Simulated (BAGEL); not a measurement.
**MgO (magnesium oxide): levels of theory compared**

Wanted: a comparison of 4 runs (B3LYP/6-31G*, B3LYP/aug-cc-pVTZ, PBE0/aug-cc-pVTZ, RI-MP2/aug-cc-pVTZ) of MgO (magnesium oxide). 

Program for the calculation: BAGEL 1.2.2.

1 further run of the same task is left out (it didn't finish).

### 1 The structure to begin with

The species is MgO (2 atoms), meant as a singlet with charge 0. SMILES: `[O]=[Mg]`. Geometry: a GFN2-xTB relaxation, a rough one for these elements and not checked as a minimum.

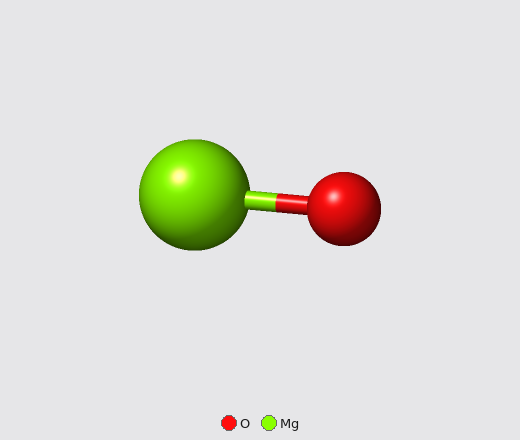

The structure, seen from a chosen angle (oxygen red, magnesium green).

### 2 A single-point energy at B3LYP/6-31G(d) (density fitting with qzvpp-jkfit, spherical functions) (run 1)

Contents of input.json:

```json
{ "bagel": [

{
  "title": "molecule",
  "basis": "6-31gs.json",
  "df_basis": "qzvpp-jkfit",
  "angstrom": "true",
  "geometry": [
    { "atom": "O", "xyz": [       0.000000,       0.000000,       0.000000 ] },
    { "atom": "Mg", "xyz": [       0.000000,       0.000000,       1.641970 ] }
  ]
},

{ "title": "ks", "xc_func": "b3lyp" },

{ "title": "print", "file": "orbitals.molden", "orbitals": "true" }

]}
```

The basis set 6-31G* is read from a file made from the Basis Set Exchange's data (not shown).

Started as:

```
BAGEL_NUM_THREADS=1 BAGEL input.json > input.out
```

The log of the run:

```text
* using 1 threads per process

  ===============================================================
  ===============================================================

  *** Geometry ***

  { "atom" : "O", "xyz" : [      0.000000,      0.000000,      0.000000 ] },
  { "atom" : "Mg", "xyz" : [      0.000000,      0.000000,      3.102874 ] },

  Number of auxiliary basis functions:      189

  Since a DF basis is specified, we compute 2- and 3-index integrals:
    o Being stored without compression. Storage requirement is 0.002 GB

  Number of basis functions:       32
  Number of electrons      :       20

    * METHOD: MOLECULE                             0.02

  *** Kohn-Sham DFT ***

    * Removing 2028 points whose weight is below 1.00e-10
    * Grid points: 27784

  === Nuclear Repulsion ===
    30.9390623607

       - DIIS with orbital gradients will be used.

  === KS iteration (b3lyp / 6-31gs.json) ===
      0       -268.50565645          0.15468347           0.03
      1       -260.67496971          0.13954691           0.02
      2       -269.42476246          0.16364242           0.02
      3       -273.25488750          0.12200981           0.02
      4       -273.52459323          0.11629732           0.02
      5       -273.93932514          0.10550378           0.02
      6       -274.46726090          0.08422819           0.02
      7       -273.72291553          0.14866575           0.02
      8       -275.12399569          0.03268506           0.02
      9       -275.18715244          0.01649643           0.02
     10       -275.20736597          0.00215373           0.02
     11       -275.20745086          0.00173296           0.02
     12       -275.20765012          0.00048746           0.02
     13       -275.20766705          0.00004189           0.02
     14       -275.20766719          0.00000400           0.02
     15       -275.20766719          0.00000013           0.02
     16       -275.20766719          0.00000002           0.02
     17       -275.20766719          0.00000000           0.02
    * SCF iteration converged.

    * Permanent dipole moment:
           (   -0.000000,     0.000000,    -2.465922) a.u.

    * METHOD: KS                                   0.43

    * METHOD: PRINT                                0.00

  ===============================================================
```

It took 0.68 s on 1 thread of Arm Neoverse V2, shared host.

### 3 A single-point energy at B3LYP/aug-cc-pVTZ (density fitting with qzvpp-jkfit) (run 2)

Contents of input.json:

```json
{ "bagel": [

{
  "title": "molecule",
  "basis": "aug-cc-pvtz.json",
  "df_basis": "qzvpp-jkfit",
  "angstrom": true,
  "geometry": [
    { "atom": "O", "xyz": [    0.000000,    0.000000,    0.000000 ] },
    { "atom": "Mg", "xyz": [    0.000000,    0.000000,    1.641970 ] }
  ]
},
{ "title": "ks", "xc_func": "b3lyp" },
{ "title": "print", "file": "orbitals.molden", "orbitals": true }

]}
```

The basis set aug-cc-pVTZ is read from a file made from the Basis Set Exchange's data (not shown).

Started as:

```
BAGEL_NUM_THREADS=1 BAGEL input.json > input.out
```

The log of the run:

```text
* using 1 threads per process

  ===============================================================
  ===============================================================

  *** Geometry ***

  { "atom" : "O", "xyz" : [      0.000000,      0.000000,      0.000000 ] },
  { "atom" : "Mg", "xyz" : [      0.000000,      0.000000,      3.102874 ] },

  Number of auxiliary basis functions:      189

  Since a DF basis is specified, we compute 2- and 3-index integrals:
    o Being stored without compression. Storage requirement is 0.014 GB

  Number of basis functions:       96
  Number of electrons      :       20

    * METHOD: MOLECULE                             0.05

  *** Kohn-Sham DFT ***

    * Removing 2028 points whose weight is below 1.00e-10
    * Grid points: 27784

  === Nuclear Repulsion ===
    30.9390623607

       - DIIS with orbital gradients will be used.

  === KS iteration (b3lyp / aug-cc-pvtz.json) ===
      0       -259.20591371          0.10152376           0.07
      1       -259.52162995          0.07101325           0.06
      2       -267.39315418          0.08310544           0.05
      3       -273.62428743          0.05155531           0.05
      4       -273.80835553          0.05145283           0.05
      5       -273.80700212          0.05146963           0.05
      6       -273.83188942          0.05144007           0.05
      7       -268.10327553          0.09593678           0.05
      8       -275.20059004          0.01089561           0.05
      9       -275.26196684          0.00499090           0.05
     10       -275.24940698          0.00873859           0.05
     11       -275.23423095          0.01141736           0.05
     12       -275.26846389          0.00193934           0.05
     13       -275.26948508          0.00025568           0.05
     14       -275.26950643          0.00002037           0.05
     15       -275.26950662          0.00000436           0.05
     16       -275.26950663          0.00000493           0.06
     17       -275.26950663          0.00000071           0.06
     18       -275.26950663          0.00000010           0.06
     19       -275.26950663          0.00000001           0.06
     20       -275.26950663          0.00000000           0.06
    * SCF iteration converged.

    * Permanent dipole moment:
           (    0.000000,     0.000000,    -2.861301) a.u.

    * METHOD: KS                                   1.24

    * METHOD: PRINT                                0.02

  ===============================================================
```

It took 1.6 s on 1 thread of Arm Neoverse V2, shared host; peak memory 0.15 GiB.

### 4 The energy at PBE0/aug-cc-pVTZ (density fitting with qzvpp-jkfit) (run 3)

Contents of input.json:

```json
{ "bagel" : [

{
  "title" : "molecule",
  "basis" : "aug-cc-pvtz.json",
  "df_basis" : "qzvpp-jkfit",
  "angstrom" : true,
  "geometry" : [
    { "atom" : "O", "xyz" : [       0.000000,       0.000000,       0.000000 ] },
    { "atom" : "Mg", "xyz" : [       0.000000,       0.000000,       1.641970 ] }
  ]
},

{ "title" : "ks", "xc_func" : "pbe0" },

{ "title" : "print", "file" : "orbitals.molden", "orbitals" : true }

]}
```

The basis set aug-cc-pVTZ is read from a file made from the Basis Set Exchange's data (not shown).

Started as:

```
BAGEL_NUM_THREADS=1 BAGEL input.json > input.out
```

The log of the run:

```text
* using 1 threads per process

  ===============================================================
  ===============================================================

  *** Geometry ***

  { "atom" : "O", "xyz" : [      0.000000,      0.000000,      0.000000 ] },
  { "atom" : "Mg", "xyz" : [      0.000000,      0.000000,      3.102874 ] },

  Number of auxiliary basis functions:      189

  Since a DF basis is specified, we compute 2- and 3-index integrals:
    o Being stored without compression. Storage requirement is 0.014 GB

  Number of basis functions:       96
  Number of electrons      :       20

    * METHOD: MOLECULE                             0.05

  *** Kohn-Sham DFT ***

    * Removing 2028 points whose weight is below 1.00e-10
    * Grid points: 27784

  === Nuclear Repulsion ===
    30.9390623607

       - DIIS with orbital gradients will be used.

  === KS iteration (pbe0 / aug-cc-pvtz.json) ===
      0       -259.01292084          0.10098568           0.06
      1       -259.32101346          0.06909670           0.05
      2       -267.16473901          0.08293944           0.05
      3       -273.38573765          0.05174368           0.05
      4       -273.64922857          0.05023513           0.05
      5       -273.68816086          0.04979956           0.05
      6       -273.88540339          0.04732365           0.05
      7       -271.15254064          0.12765579           0.05
      8       -274.89810612          0.02126517           0.05
      9       -275.03766069          0.00734034           0.05
     10       -275.04903917          0.00453569           0.05
     11       -275.05334317          0.00138859           0.05
     12       -275.05376202          0.00039680           0.05
     13       -275.05379951          0.00004046           0.05
     14       -275.05379991          0.00000191           0.05
     15       -275.05379992          0.00000045           0.05
     16       -275.05379992          0.00000006           0.05
     17       -275.05379992          0.00000001           0.06
     18       -275.05379992          0.00000000           0.05
    * SCF iteration converged.

    * Permanent dipole moment:
           (    0.000000,     0.000000,    -2.951356) a.u.

    * METHOD: KS                                   1.08

    * METHOD: PRINT                                0.02

  ===============================================================
```

Run time: 1.4 s. Hardware: 1 thread of Arm Neoverse V2, shared host; peak memory 0.15 GiB.

### 5 The energy at RI-MP2/aug-cc-pVTZ (density fitting with qzvpp-jkfit) (run 4)

Contents of calc.json:

```json
{ "bagel": [

{
  "title": "molecule",
  "basis": "aug-cc-pvtz.json",
  "df_basis": "qzvpp-jkfit",
  "angstrom": true,
  "geometry": [
    { "atom": "O", "xyz": [       0.000000,       0.000000,       0.000000 ] },
    { "atom": "Mg", "xyz": [       0.000000,       0.000000,       1.641970 ] }
  ]
},

{ "title": "hf" },

{ "title": "mp2", "ncore": 2 }

]}
```

The basis set aug-cc-pVTZ is read from a file made from the Basis Set Exchange's data (not shown).

Started as:

```
BAGEL_NUM_THREADS=1 BAGEL calc.json > calc.out
```

The log of the run:

```text
* using 1 threads per process

  ===============================================================
  ===============================================================

  *** Geometry ***

  { "atom" : "O", "xyz" : [      0.000000,      0.000000,      0.000000 ] },
  { "atom" : "Mg", "xyz" : [      0.000000,      0.000000,      3.102874 ] },

  Number of auxiliary basis functions:      189

  Since a DF basis is specified, we compute 2- and 3-index integrals:
    o Being stored without compression. Storage requirement is 0.014 GB

  Number of basis functions:       96
  Number of electrons      :       20

    * METHOD: MOLECULE                             0.05

  *** RHF ***

  === Nuclear Repulsion ===
    30.9390623607

      * DIIS with orbital gradients will be used.

  === RHF iteration (aug-cc-pvtz.json) ===
      0       -273.90757971          0.03412284           0.01
      1       -268.47570064          0.12122382           0.01
      2       -274.36559802          0.00308421           0.01
      3       -274.37398699          0.00148815           0.01
      4       -274.37531180          0.00053058           0.01
      5       -274.37573680          0.00066440           0.01
      6       -274.37621412          0.00025120           0.01
      7       -274.37627596          0.00001718           0.01
      8       -274.37627619          0.00001018           0.01
      9       -274.37627622          0.00000073           0.01
     10       -274.37627622          0.00000024           0.01
     11       -274.37627622          0.00000003           0.01
     12       -274.37627622          0.00000001           0.01
     13       -274.37627622          0.00000000           0.01
    * SCF iteration converged.

    * Permanent dipole moment:
           (    0.000000,     0.000000,    -3.636416) a.u.

    * METHOD: HF                                   0.20

  *** RHF ***

  === Nuclear Repulsion ===
    30.9390623607

      * DIIS with orbital gradients will be used.

  === RHF iteration (aug-cc-pvtz.json) ===
      0       -274.37627622          0.00000000           0.01
    * SCF iteration converged.

    * Permanent dipole moment:
           (    0.000000,     0.000000,    -3.636416) a.u.

  === DF-MP2 calculation ===

    * freezing 2 orbitals
    * 3-index integral transformation done
    * assembly done

      MP2 correlation energy:   -0.3565085212      0.01

      MP2 total energy:       -274.7327847428

    * METHOD: MP2                                  0.03

  ===============================================================
```

It took 0.52 s on 1 thread of Arm Neoverse V2, shared host.

### 6 All runs side by side

```tsv
run	level	frozen core orbitals	energy (Eh)	dipole moment (D)	HOMO energy (eV)	LUMO energy (eV)	wall time
1	B3LYP/6-31G* (density fitting with qzvpp-jkfit, spherical functions)	–	-275.207667	6.27	-5.96	-3.65	0.68 s
2	B3LYP/aug-cc-pVTZ (density fitting with qzvpp-jkfit)	–	-275.269507	7.27	-6.10	-3.76	1.6 s
3	PBE0/aug-cc-pVTZ (density fitting with qzvpp-jkfit)	–	-275.053800	7.50	-6.22	-3.49	1.4 s
4	RI-MP2/aug-cc-pVTZ (density fitting with qzvpp-jkfit)	2	-274.732785	–	–	–	0.52 s
```

### 7 Results

```
                                          quantity          value
                               run 4: total energy  -274.73278 Eh
run 4: correlation energy (2 core orbitals frozen)     -356.5 mEh
```

What this shows: Over runs 1, 2, 3 the dipole moment (its size) runs from 6.27 D (B3LYP/6-31G*) to 7.50 D (PBE0/aug-cc-pVTZ). The two ends differ in method and basis. Over runs 1, 2, 3 the HOMO–LUMO gap runs from 2.30 eV (B3LYP/6-31G*) to 2.73 eV (PBE0/aug-cc-pVTZ). Totals of different functionals can't be ranked against each other. All runs together took 4.1 s, the longest 1.6 s.
